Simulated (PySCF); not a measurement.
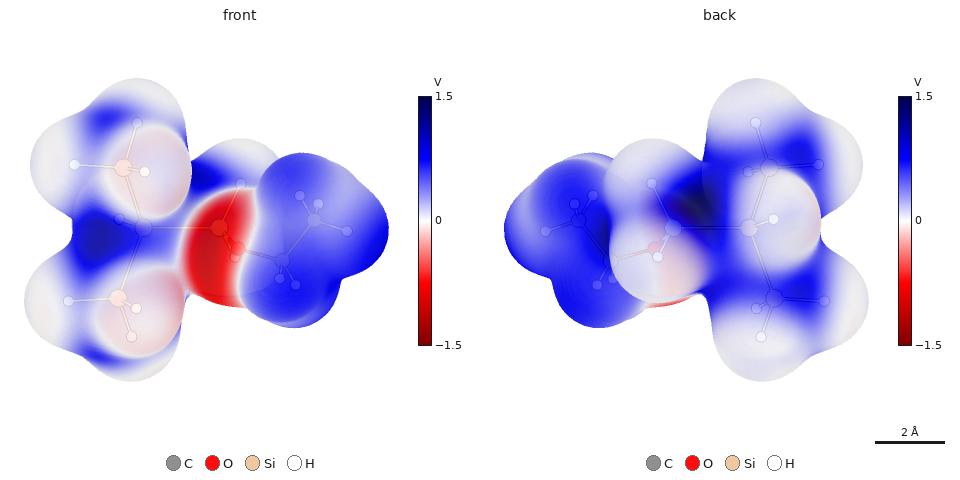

*C2H14OSi4 (SMILES CCO[SiH2][SiH]([SiH3])[SiH3]). The molecular electrostatic potential painted on the density surface at 0.002 e/bohr³, seen from the front and from behind; red is negative and blue positive.*

Geometry: GFN2-xTB.

Computed with PySCF, PBE0/pcSseg-1, SCF density, gas phase, non-relativistic.

The calculation's input:

```
{"job": {"kind": "nmr", "xc": "PBE0", "basis": "pcSseg-1"}, "charge": 0, "multiplicity": 1}
C      3.116462    -0.333489     1.062494
C      2.439456    -0.292227    -0.298736
O      1.088077     0.043305    -0.215151
Si     0.408770     1.461368     0.201715
Si    -1.764143     0.816955    -0.212293
Si    -2.066179    -0.081213    -2.343074
Si    -2.666542    -0.521936     1.468956
H      2.576082    -1.007639     1.722777
H      3.122894     0.658620     1.506964
H      4.140371    -0.681831     0.957679
H      2.952501     0.427848    -0.948183
H      2.488051    -1.279642    -0.771971
H      1.005706     2.544686    -0.599998
H      0.759483     1.840184     1.582980
H     -2.538409     2.086243    -0.167620
H     -3.478250    -0.242934    -2.708143
H     -1.469823     0.724049    -3.415548
H     -1.466232    -1.413976    -2.462862
H     -4.094952    -0.797628     1.282974
H     -2.012731    -1.832883     1.542734
H     -2.549512     0.053785     2.813835
```

Command:

```sh
OMP_NUM_THREADS=1 python probes_run.py task.json out
```

### Where is the surface potential most negative and most positive?

The most negative region (about −1.0 V) lies over O3, the most positive (about +1.3 V) over Si4. O3 is a likely acceptor of a hydrogen bond.

### How polar is the molecule by this calculation?

Its dipole moment is 1.58 D.

Run time: the PBE0/pcSseg-1 NMR shielding run behind this (21 atoms in its input) took 1.7 min of wall time on one thread of Arm Neoverse N1, with a peak memory of 1.1 GiB. The host was shared with other jobs.
